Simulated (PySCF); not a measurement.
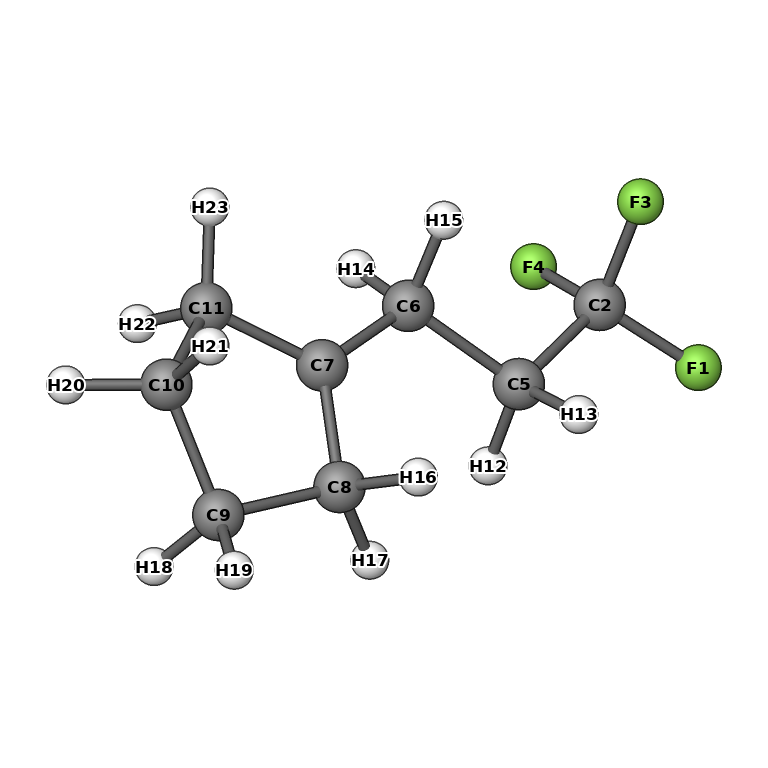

The questions are on isotropic NMR shieldings of the F atoms. Charge +1, singlet. The computed structure is the end point of a GFN2-xTB optimisation. No frequency run is at hand to confirm it as a minimum. Method: GIAO PBE0/pcSseg-1 NMR shielding, non-relativistic, gas phase (PySCF 2.14.0).

Give the isotropic NMR shieldings of the F atoms atom by atom.

```csv
atom,σ (ppm)
F1,251.4
F3,258.2
F4,258.2
```

Time and hardware: the PBE0/pcSseg-1 NMR shielding run behind this (23 atoms in its input) took 64 s (wall time) on one thread (processor not recorded).
